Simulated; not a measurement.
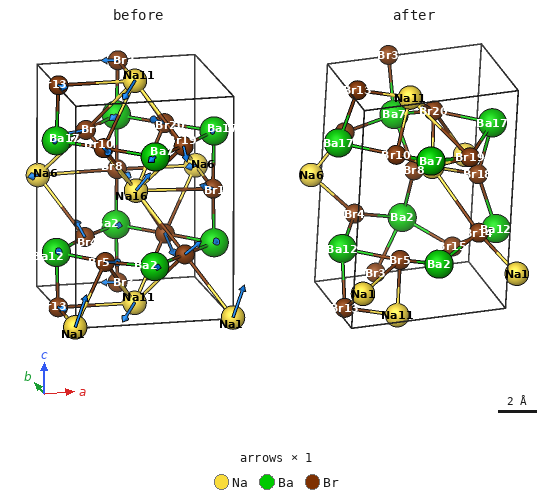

The structure of a crystal of BaNaBr3 (built on the cubic perovskite type) before (left) and after (right) a relaxation, at one scale. The blue arrows give the displacements (the part carried along by the change of the cell is left out), at their true length.

A ball-and-stick model of the cell of the calculation, seen slightly off an axis.

Case: shaken.

Level of theory: DFT, PBEsol, plane waves, PAW. Settings: plane-wave cutoff 420 eV; k-point mesh 2 × 2 × 2; occupations fermi dirac; smearing width 0.05 eV; no spin polarisation; cell and atoms relaxed; force threshold 0.01 eV/Å; at most 120 steps.

What changed between the two?

After 35 accepted moves (36 points after the start) the energy has fallen by 233 meV per atom. The largest force component goes from 0.67 to 0.0032 eV/Å. Pressure: 0.24 GPa at the start and 0.00 GPa at the end. The SCF was repeated once at an unchanged geometry on a basis and grid sized afresh for the cell, which shifted the energy by 0.3 meV per atom at most. The atom that moves furthest relative to the cell is Na1 (1.91 Å along [1 1 2]). By element the largest moves are Na 1.91 Å, Br 1.68 Å, Ba 0.68 Å. The volume changes by −14.7 %, with a 8.680 → 8.462 Å (−2.5 %), b 8.746 → 8.045 Å (−8.0 %), c 12.274 → 11.847 Å (−3.5 %), α 90.4° → 84.1°, β 90.4° → 82.2°, γ 89.1° → 89.9°. Near-neighbour distances that change, for instance: Na1–Br3 4.258 → 6.213 Å, Na1–Br19 4.433 → 6.374 Å, Na11–Br14 4.401 → 6.293 Å, Na11–Br15 4.415 → 6.013 Å. Among the angles between lasting bonds that change: Ba2–Br15–Ba12 178.5° → 126.9°, Ba7–Br9–Ba17 176.4° → 125.7°, Ba2–Br4–Ba12 175.7° → 126.5°. The space group stays P1 (No. 1).

Timing: the PBEsol relaxation behind this (20 atoms in its input) needed 91 s on one NVIDIA H100 GPU, with 2 threads of AMD EPYC 7R13 (Zen 3). The host was shared, so the time is rough. The program was a development build.
